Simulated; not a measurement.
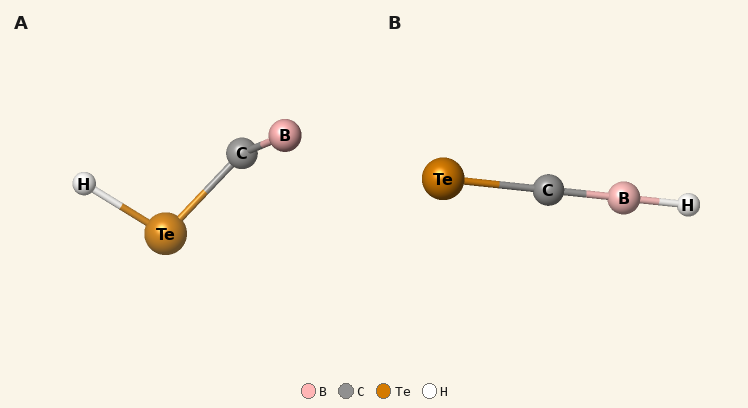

2 stationary structures of one formula. Geometries: PBE-D4/def2-SVP. Electronic energies: PBE-D4/def2-SVP, without zero-point energy. No frequency run is at hand to confirm each as a minimum.

### Which structure is the most stable?

B is lowest (C∞v); A lies 241.6 kJ/mol above it (C1).

Time and hardware: of two timed runs behind this (inputs of 4 atoms), the shorter took 7.5 s of wall time and the longer 54 s, on 2 threads of Arm Neoverse V1. The hosts were shared, and the program was a development build.
